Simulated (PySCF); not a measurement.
**GaS (charge +1): single-point calculation**

System: GaS, charge +1, multiplicity 3.
Method: UHF/pcseg-1, mp2 (PySCF 2.14.0).

The run did not end well.

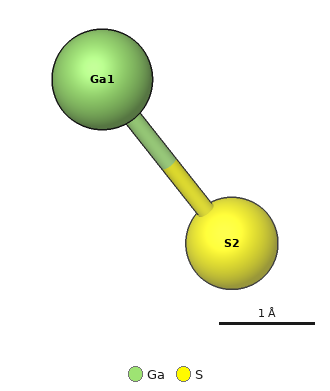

Figure 1. The structure as given in the input (ball-and-stick view, seen at an oblique angle; atoms are numbered from 1 in the order of the input). Sticks mark near contacts. Bond lengths as drawn: Ga–S 2.40 Å.

**The input**
```python
from pyscf import gto, scf, mp

mol = gto.M(
    atom='Ga 0 0 0; S 0 0 2.405',
    basis='pcseg-1',
    charge=1,
    spin=2,
    verbose=4,
)
mf = scf.UHF(mol)
mf.level_shift = -0.2
mf.kernel()
mp.MP2(mf).kernel()
mf.dip_moment()
print('orbital energies (hartree):', [e[max(0, n-3):n+3].round(4) for e, n in zip(mf.mo_energy, mol.nelec)])
```

Run on 1 CPU thread, shared host.

Command:
```bash
OMP_NUM_THREADS=1 python input.py
```

**Output**
```
PySCF version 2.14.0

[INPUT] verbose = 4
[INPUT] num. atoms = 2
[INPUT] num. electrons = 46
[INPUT] charge = 1
[INPUT] spin (= nelec alpha-beta = 2S) = 2
[INPUT] symmetry False subgroup None
[INPUT] Mole.unit = angstrom
[INPUT] Symbol           X                Y                Z      unit          X                Y                Z       unit  Magmom
[INPUT]  1 Ga     0.000000000000   0.000000000000   0.000000000000 AA    0.000000000000   0.000000000000   0.000000000000 Bohr   0.0
[INPUT]  2 S      0.000000000000   0.000000000000   2.405000000000 AA    0.000000000000   0.000000000000   4.544791329579 Bohr   0.0

nuclear repulsion = 109.13592374899
number of shells = 6
number of NR pGTOs = 126
number of NR cGTOs = 45
basis = pcseg-1
ecp = {}

******** <class 'pyscf.scf.uhf.UHF'> ********
method = UHF
initial guess = minao
damping factor = 0
level_shift factor = -0.2
DIIS = <class 'pyscf.scf.diis.CDIIS'>
diis_start_cycle = 1
diis_space = 8
diis_damp = 0
SCF conv_tol = 1e-09
SCF conv_tol_grad = None
SCF max_cycles = 50
direct_scf = True
direct_scf_tol = 1e-13
number electrons alpha = 24  beta = 22
Set gradient conv threshold to 3.16228e-05
init E= -2319.65881989953
  alpha nocc = 24  HOMO = -0.317447803792908  LUMO = -0.149223097539326

WARN: beta  nocc = 22  HOMO -0.371071375950462 >= LUMO -0.37107137595046

WARN: HOMO -0.317447803792908 >= LUMO -0.37107137595046

cycle= 1 E= -2320.15915735626  delta_E= -0.5  |g|= 0.188  |ddm|= 1.36
  alpha nocc = 24  HOMO = -0.620893508022579  LUMO = -0.403277392861086
  beta  nocc = 22  HOMO = -0.587320550942173  LUMO = -0.528550572560886
  HOMO = -0.587320550942  LUMO = -0.528550572561  gap/eV = 1.59921
cycle= 2 E= -2320.2005089361  delta_E= -0.0414  |g|= 0.112  |ddm|=  0.9
  alpha nocc = 24  HOMO = -0.620337930247879  LUMO = -0.368419318404395
  beta  nocc = 22  HOMO = -0.60161138766602  LUMO = -0.488183870119823
  HOMO = -0.601611387666  LUMO = -0.48818387012  gap/eV = 3.08652
cycle= 3 E= -2320.2055470747  delta_E= -0.00504  |g|= 0.0733  |ddm|= 0.408
  alpha nocc = 24  HOMO = -0.614753734019477  LUMO = -0.368548320994852
  beta  nocc = 22  HOMO = -0.580158173428807  LUMO = -0.469289914103606
  HOMO = -0.580158173429  LUMO = -0.469289914104  gap/eV = 3.01688
cycle= 4 E= -2320.21086974607  delta_E= -0.00532  |g|= 0.0534  |ddm|= 0.362
  alpha nocc = 24  HOMO = -0.623896474989038  LUMO = -0.368513339587836
  beta  nocc = 22  HOMO = -0.590644753493247  LUMO = -0.464939344820788
  HOMO = -0.590644753493  LUMO = -0.464939344821  gap/eV = 3.42062
cycle= 5 E= -2320.21282495396  delta_E= -0.00196  |g|= 0.0314  |ddm|= 0.216
  alpha nocc = 24  HOMO = -0.625264900852538  LUMO = -0.369197272446332
  beta  nocc = 22  HOMO = -0.588933020993233  LUMO = -0.460885294436295
  HOMO = -0.588933020993  LUMO = -0.460885294436  gap/eV = 3.48436
cycle= 6 E= -2320.21397538923  delta_E= -0.00115  |g|= 0.0245  |ddm|= 0.185
  alpha nocc = 24  HOMO = -0.62517029239521  LUMO = -0.369685879643384
  beta  nocc = 22  HOMO = -0.589926688996239  LUMO = -0.461272868378915
  HOMO = -0.589926688996  LUMO = -0.461272868379  gap/eV = 3.50085
cycle= 7 E= -2320.21427497714  delta_E= -0.0003  |g|= 0.017  |ddm|= 0.127
  alpha nocc = 24  HOMO = -0.625040021978132  LUMO = -0.369455374732952
  beta  nocc = 22  HOMO = -0.590156363123935  LUMO = -0.460205969073587
  HOMO = -0.590156363124  LUMO = -0.460205969074  gap/eV = 3.53613
cycle= 8 E= -2320.21450020333  delta_E= -0.000225  |g|= 0.0151  |ddm|= 0.117
  alpha nocc = 24  HOMO = -0.624668933267349  LUMO = -0.369431744712907
  beta  nocc = 22  HOMO = -0.590396714452913  LUMO = -0.460301180475755
  HOMO = -0.590396714453  LUMO = -0.460301180476  gap/eV = 3.54008
cycle= 9 E= -2320.21460426045  delta_E= -0.000104  |g|= 0.0124  |ddm|= 0.0929
  alpha nocc = 24  HOMO = -0.624560001885329  LUMO = -0.369383956615955
  beta  nocc = 22  HOMO = -0.590488870064073  LUMO = -0.460235890083599
  HOMO = -0.590488870064  LUMO = -0.460235890084  gap/eV = 3.54436
cycle= 10 E= -2320.21468092517  delta_E= -7.67e-05  |g|= 0.0109  |ddm|= 0.0848
  alpha nocc = 24  HOMO = -0.624504235020314  LUMO = -0.369410152438855
  beta  nocc = 22  HOMO = -0.590545784142817  LUMO = -0.460283225895129
  HOMO = -0.590545784143  LUMO = -0.460283225895  gap/eV = 3.54462
cycle= 11 E= -2320.21473127916  delta_E= -5.04e-05  |g|= 0.00951  |ddm|= 0.0753
  alpha nocc = 24  HOMO = -0.624512475405473  LUMO = -0.369412859730683
  beta  nocc = 22  HOMO = -0.590573683764866  LUMO = -0.460328653499162
  HOMO = -0.590573683765  LUMO = -0.460328653499  gap/eV = 3.54415
cycle= 12 E= -2320.21476889032  delta_E= -3.76e-05  |g|= 0.00855  |ddm|= 0.0686
  alpha nocc = 24  HOMO = -0.624494875441799  LUMO = -0.369412294561372
  beta  nocc = 22  HOMO = -0.590575684961038  LUMO = -0.460318635983846
  HOMO = -0.590575684961  LUMO = -0.460318635984  gap/eV = 3.54447
cycle= 13 E= -2320.21479598956  delta_E= -2.71e-05  |g|= 0.00767  |ddm|= 0.0631
  alpha nocc = 24  HOMO = -0.624495520128349  LUMO = -0.369416859545416
  beta  nocc = 22  HOMO = -0.590573603695867  LUMO = -0.460326530968725
  HOMO = -0.590573603696  LUMO = -0.460326530969  gap/eV = 3.54420
cycle= 14 E= -2320.21481760059  delta_E= -2.16e-05  |g|= 0.00701  |ddm|= 0.0584
  alpha nocc = 24  HOMO = -0.62449180078116  LUMO = -0.369418479352319
  beta  nocc = 22  HOMO = -0.590584993012266  LUMO = -0.460333856793321
  HOMO = -0.590584993012  LUMO = -0.460333856793  gap/eV = 3.54431
cycle= 15 E= -2320.21483422355  delta_E= -1.66e-05  |g|= 0.00639  |ddm|= 0.0542
  alpha nocc = 24  HOMO = -0.624490130700564  LUMO = -0.369416013013775
  beta  nocc = 22  HOMO = -0.590582619458681  LUMO = -0.460331654657833
  HOMO = -0.590582619459  LUMO = -0.460331654658  gap/eV = 3.54431
cycle= 16 E= -2320.21484789016  delta_E= -1.37e-05  |g|= 0.00589  |ddm|= 0.0505
  alpha nocc = 24  HOMO = -0.624489285105194  LUMO = -0.369419371527807
  beta  nocc = 22  HOMO = -0.590583429699146  LUMO = -0.460341348449703
  HOMO = -0.590583429699  LUMO = -0.46034134845  gap/eV = 3.54407
cycle= 17 E= -2320.21485919596  delta_E= -1.13e-05  |g|= 0.00541  |ddm|= 0.0471
  alpha nocc = 24  HOMO = -0.624491689179331  LUMO = -0.369422033650108
  beta  nocc = 22  HOMO = -0.590582739254706  LUMO = -0.460346523807228
  HOMO = -0.590582739255  LUMO = -0.460346523807  gap/eV = 3.54391
cycle= 18 E= -2320.2148685793  delta_E= -9.38e-06  |g|= 0.005  |ddm|= 0.0439
  alpha nocc = 24  HOMO = -0.624492007845134  LUMO = -0.369420468733646
  beta  nocc = 22  HOMO = -0.590591446710571  LUMO = -0.460338973159871
  HOMO = -0.590591446711  LUMO = -0.46033897316  gap/eV = 3.54435
cycle= 19 E= -2320.2148766416  delta_E= -8.06e-06  |g|= 0.00461  |ddm|= 0.041
  alpha nocc = 24  HOMO = -0.624492695002735  LUMO = -0.369422546838398
  beta  nocc = 22  HOMO = -0.590588244006598  LUMO = -0.460345538748298
  HOMO = -0.590588244007  LUMO = -0.460345538748  gap/eV = 3.54408
cycle= 20 E= -2320.21488314484  delta_E= -6.5e-06  |g|= 0.00428  |ddm|= 0.0383
  alpha nocc = 24  HOMO = -0.624492801630108  LUMO = -0.369424942346244
  beta  nocc = 22  HOMO = -0.590587230798967  LUMO = -0.460354526387655
  HOMO = -0.590587230799  LUMO = -0.460354526388  gap/eV = 3.54381
cycle= 21 E= -2320.2148888235  delta_E= -5.68e-06  |g|= 0.00396  |ddm|= 0.0358
  alpha nocc = 24  HOMO = -0.624493683157667  LUMO = -0.369424887807598
  beta  nocc = 22  HOMO = -0.590586359456095  LUMO = -0.460353447919327
  HOMO = -0.590586359456  LUMO = -0.460353447919  gap/eV = 3.54382
cycle= 22 E= -2320.21489354131  delta_E= -4.72e-06  |g|= 0.00369  |ddm|= 0.0335
  alpha nocc = 24  HOMO = -0.624493586684134  LUMO = -0.369424705623877
  beta  nocc = 22  HOMO = -0.590584035280656  LUMO = -0.460353831955984
  HOMO = -0.590584035281  LUMO = -0.460353831956  gap/eV = 3.54374
cycle= 23 E= -2320.21489760686  delta_E= -4.07e-06  |g|= 0.00342  |ddm|= 0.0313
  alpha nocc = 24  HOMO = -0.624494256629794  LUMO = -0.369425904170806
  beta  nocc = 22  HOMO = -0.590581817910399  LUMO = -0.460357706565627
  HOMO = -0.59058181791  LUMO = -0.460357706566  gap/eV = 3.54358
cycle= 24 E= -2320.21490111012  delta_E= -3.5e-06  |g|= 0.00319  |ddm|= 0.0293
  alpha nocc = 24  HOMO = -0.624494573989217  LUMO = -0.369427628904723
  beta  nocc = 22  HOMO = -0.590580253490344  LUMO = -0.460365632267382
  HOMO = -0.59058025349  LUMO = -0.460365632267  gap/eV = 3.54332
cycle= 25 E= -2320.21490406302  delta_E= -2.95e-06  |g|= 0.00297  |ddm|= 0.0275
  alpha nocc = 24  HOMO = -0.624494556608248  LUMO = -0.369427763618109
  beta  nocc = 22  HOMO = -0.590578498147219  LUMO = -0.460366317840241
  HOMO = -0.590578498147  LUMO = -0.46036631784  gap/eV = 3.54325
cycle= 26 E= -2320.21490670101  delta_E= -2.64e-06  |g|= 0.00277  |ddm|= 0.0258
  alpha nocc = 24  HOMO = -0.624494546894607  LUMO = -0.369428328410187
  beta  nocc = 22  HOMO = -0.590577909109796  LUMO = -0.460370001024934
  HOMO = -0.59057790911  LUMO = -0.460370001025  gap/eV = 3.54314
cycle= 27 E= -2320.21490889188  delta_E= -2.19e-06  |g|= 0.00258  |ddm|= 0.0241
  alpha nocc = 24  HOMO = -0.624494678936513  LUMO = -0.369429268494437
  beta  nocc = 22  HOMO = -0.590576296469264  LUMO = -0.460372597445318
  HOMO = -0.590576296469  LUMO = -0.460372597445  gap/eV = 3.54302
cycle= 28 E= -2320.2149108754  delta_E= -1.98e-06  |g|= 0.00241  |ddm|= 0.0226
  alpha nocc = 24  HOMO = -0.624494152634085  LUMO = -0.369429168524693
  beta  nocc = 22  HOMO = -0.59057582077514  LUMO = -0.460372498308347
  HOMO = -0.590575820775  LUMO = -0.460372498308  gap/eV = 3.54301
cycle= 29 E= -2320.21491253704  delta_E= -1.66e-06  |g|= 0.00224  |ddm|= 0.0212
  alpha nocc = 24  HOMO = -0.624494130623536  LUMO = -0.369429465096348
  beta  nocc = 22  HOMO = -0.590575504257392  LUMO = -0.460375070497984
  HOMO = -0.590575504257  LUMO = -0.460375070498  gap/eV = 3.54293
cycle= 30 E= -2320.21491402165  delta_E= -1.48e-06  |g|= 0.0021  |ddm|= 0.0199
  alpha nocc = 24  HOMO = -0.624494036905182  LUMO = -0.369429361279528
  beta  nocc = 22  HOMO = -0.590576492504216  LUMO = -0.460374436605668
  HOMO = -0.590576492504  LUMO = -0.460374436606  gap/eV = 3.54298
cycle= 31 E= -2320.21491528989  delta_E= -1.27e-06  |g|= 0.00196  |ddm|= 0.0186
  alpha nocc = 24  HOMO = -0.624493552497122  LUMO = -0.369429045994551
  beta  nocc = 22  HOMO = -0.590577681528344  LUMO = -0.460372137872667
  HOMO = -0.590577681528  LUMO = -0.460372137873  gap/eV = 3.54307
cycle= 32 E= -2320.21491638178  delta_E= -1.09e-06  |g|= 0.00183  |ddm|= 0.0175
  alpha nocc = 24  HOMO = -0.62449355265846  LUMO = -0.369429245408621
  beta  nocc = 22  HOMO = -0.590577479311998  LUMO = -0.460374046783083
  HOMO = -0.590577479312  LUMO = -0.460374046783  gap/eV = 3.54302
cycle= 33 E= -2320.21491735094  delta_E= -9.69e-07  |g|= 0.00171  |ddm|= 0.0164
  alpha nocc = 24  HOMO = -0.62449348802469  LUMO = -0.369430034250953
  beta  nocc = 22  HOMO = -0.590576858979801  LUMO = -0.460378908878149
  HOMO = -0.59057685898  LUMO = -0.460378908878  gap/eV = 3.54287
cycle= 34 E= -2320.21491817409  delta_E= -8.23e-07  |g|= 0.0016  |ddm|= 0.0154
  alpha nocc = 24  HOMO = -0.624493156691012  LUMO = -0.36942986221808
  beta  nocc = 22  HOMO = -0.590577381529887  LUMO = -0.460378928526565
  HOMO = -0.59057738153  LUMO = -0.460378928527  gap/eV = 3.54288
cycle= 35 E= -2320.21491891926  delta_E= -7.45e-07  |g|= 0.0015  |ddm|= 0.0145
  alpha nocc = 24  HOMO = -0.624493286745584  LUMO = -0.36942986524233
  beta  nocc = 22  HOMO = -0.590577214131939  LUMO = -0.460379381799937
  HOMO = -0.590577214132  LUMO = -0.4603793818  gap/eV = 3.54286
cycle= 36 E= -2320.21491954692  delta_E= -6.28e-07  |g|= 0.0014  |ddm|= 0.0136
  alpha nocc = 24  HOMO = -0.624493240346526  LUMO = -0.369429944327898
  beta  nocc = 22  HOMO = -0.590577525527697  LUMO = -0.460380725279704
  HOMO = -0.590577525528  LUMO = -0.46038072528  gap/eV = 3.54284
cycle= 37 E= -2320.21492011229  delta_E= -5.65e-07  |g|= 0.00131  |ddm|= 0.0127
  alpha nocc = 24  HOMO = -0.624493379095236  LUMO = -0.369429913910623
  beta  nocc = 22  HOMO = -0.590577337948575  LUMO = -0.460380348649942
  HOMO = -0.590577337949  LUMO = -0.46038034865  gap/eV = 3.54284
cycle= 38 E= -2320.214920599  delta_E= -4.87e-07  |g|= 0.00123  |ddm|= 0.012
  alpha nocc = 24  HOMO = -0.62449340146611  LUMO = -0.369429948258417
  beta  nocc = 22  HOMO = -0.590577307075639  LUMO = -0.460381512569557
  HOMO = -0.590577307076  LUMO = -0.46038151257  gap/eV = 3.54281
cycle= 39 E= -2320.21492102693  delta_E= -4.28e-07  |g|= 0.00115  |ddm|= 0.0112
  alpha nocc = 24  HOMO = -0.624493408479455  LUMO = -0.369430103451285
  beta  nocc = 22  HOMO = -0.59057720719136  LUMO = -0.46038225096183
  HOMO = -0.590577207191  LUMO = -0.460382250962  gap/eV = 3.54279
cycle= 40 E= -2320.21492139991  delta_E= -3.73e-07  |g|= 0.00107  |ddm|= 0.0105
  alpha nocc = 24  HOMO = -0.624493453976714  LUMO = -0.369430015369977
  beta  nocc = 22  HOMO = -0.590577004101045  LUMO = -0.460381298109511
  HOMO = -0.590577004101  LUMO = -0.46038129811  gap/eV = 3.54281
cycle= 41 E= -2320.21492172845  delta_E= -3.29e-07  |g|= 0.00101  |ddm|= 0.0099
  alpha nocc = 24  HOMO = -0.624493408736562  LUMO = -0.36943004453957
  beta  nocc = 22  HOMO = -0.59057703951822  LUMO = -0.460381706187127
  HOMO = -0.590577039518  LUMO = -0.460381706187  gap/eV = 3.54280
cycle= 42 E= -2320.21492201387  delta_E= -2.85e-07  |g|= 0.000943  |ddm|= 0.0093
  alpha nocc = 24  HOMO = -0.624493504900031  LUMO = -0.369430119036881
  beta  nocc = 22  HOMO = -0.590576910158997  LUMO = -0.460382677296683
  HOMO = -0.590576910159  LUMO = -0.460382677297  gap/eV = 3.54277
cycle= 43 E= -2320.21492226605  delta_E= -2.52e-07  |g|= 0.000884  |ddm|= 0.00874
  alpha nocc = 24  HOMO = -0.624493541237079  LUMO = -0.369430119740175
  beta  nocc = 22  HOMO = -0.59057683570328  LUMO = -0.46038267760398
  HOMO = -0.590576835703  LUMO = -0.460382677604  gap/eV = 3.54276
cycle= 44 E= -2320.21492248719  delta_E= -2.21e-07  |g|= 0.000828  |ddm|= 0.00821
  alpha nocc = 24  HOMO = -0.624493581129165  LUMO = -0.369430151857817
  beta  nocc = 22  HOMO = -0.590576732152491  LUMO = -0.460383184077865
  HOMO = -0.590576732152  LUMO = -0.460383184078  gap/eV = 3.54275
cycle= 45 E= -2320.21492268083  delta_E= -1.94e-07  |g|= 0.000776  |ddm|= 0.00771
  alpha nocc = 24  HOMO = -0.624493595216563  LUMO = -0.369430166631146
  beta  nocc = 22  HOMO = -0.590576666019351  LUMO = -0.460383344569671
  HOMO = -0.590576666019  LUMO = -0.46038334457  gap/eV = 3.54274
cycle= 46 E= -2320.21492285162  delta_E= -1.71e-07  |g|= 0.000728  |ddm|= 0.00724
  alpha nocc = 24  HOMO = -0.624493592337817  LUMO = -0.369430165359875
  beta  nocc = 22  HOMO = -0.590576603677904  LUMO = -0.460383480017918
  HOMO = -0.590576603678  LUMO = -0.460383480018  gap/eV = 3.54274
cycle= 47 E= -2320.21492300133  delta_E= -1.5e-07  |g|= 0.000682  |ddm|= 0.0068
  alpha nocc = 24  HOMO = -0.624493589325809  LUMO = -0.369430172887497
  beta  nocc = 22  HOMO = -0.590576584838091  LUMO = -0.460383777162905
  HOMO = -0.590576584838  LUMO = -0.460383777163  gap/eV = 3.54273
cycle= 48 E= -2320.21492313287  delta_E= -1.32e-07  |g|= 0.00064  |ddm|= 0.00639
  alpha nocc = 24  HOMO = -0.624493609704785  LUMO = -0.369430184989528
  beta  nocc = 22  HOMO = -0.590576562585547  LUMO = -0.460384108682209
  HOMO = -0.590576562586  LUMO = -0.460384108682  gap/eV = 3.54272
cycle= 49 E= -2320.21492324818  delta_E= -1.15e-07  |g|= 0.0006  |ddm|= 0.006
  alpha nocc = 24  HOMO = -0.624493595168301  LUMO = -0.369430187933693
  beta  nocc = 22  HOMO = -0.590576558676693  LUMO = -0.460384264012526
  HOMO = -0.590576558677  LUMO = -0.460384264013  gap/eV = 3.54271
cycle= 50 E= -2320.21492335012  delta_E= -1.02e-07  |g|= 0.000562  |ddm|= 0.00564
SCF not converged.
SCF energy = -2320.21492335012 after 50 cycles  <S^2> = 2.0631722  2S+1 = 3.0418233

******** <class 'pyscf.mp.ump2.UMP2'> ********
nocc = (np.int64(24), np.int64(22)), nmo = (45, 45)
Init E(MP2) = -0.140358646836098
cycle = 1  E_corr(MP2) = -0.140366440222246  dE = -7.79338615e-06  norm(t2) = 5.09717e-05
cycle = 2  E_corr(MP2) = -0.140366442974201  dE = -2.75195508e-09  norm(t2) = 1.6807e-08
```

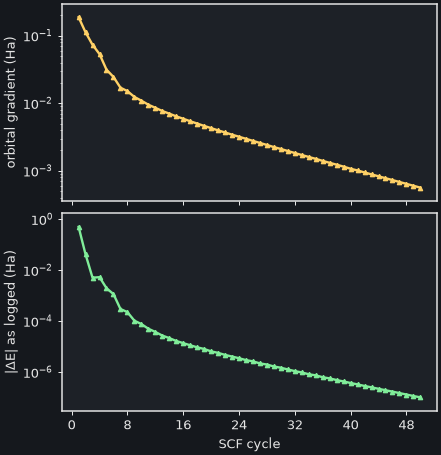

Figure 2. Convergence of the self-consistent field: orbital gradient and size of the energy change against the SCF cycle. The residual stalls near 9 × 10⁻⁴ and no longer falls.

```
E(UMP2) = -2320.35528979309  E_corr = -0.140366442974201
E(SCS-UMP2) = -2320.35370578267  E_corr = -0.138782432554777
E_corr(same-spin) = -0.0342199604010749
E_corr(oppo-spin) = -0.106146482573126

WARN: System has nonzero charge 1; the dipole moment is origin-dependent.
Location of origin: [0. 0. 0.]

Dipole moment(X, Y, Z, Debye): -0.00000, -0.00000,  1.62278
orbital energies (hartree): [array([-0.6954, -0.6294, -0.6245, -0.3902, -0.3835, -0.3081]), array([-1.0283, -0.6732, -0.5906, -0.4604, -0.4353, -0.3694])]
```

**What the run reported**

```csv
quantity,value
outcome,not converged
SCF energy,−2320.214923 hartree
⟨S²⟩,2.063
wall time,2.7 s
```

**Diagnosis**

Some settings of this run were drawn to be unusual or wrong. The run did not converge. Its last values are not results. The SCF reached its limit of 50 cycles, and the later steps ran on the unconverged orbitals.

Hardware: one thread of Arm Neoverse N1. The machine was shared with other jobs.
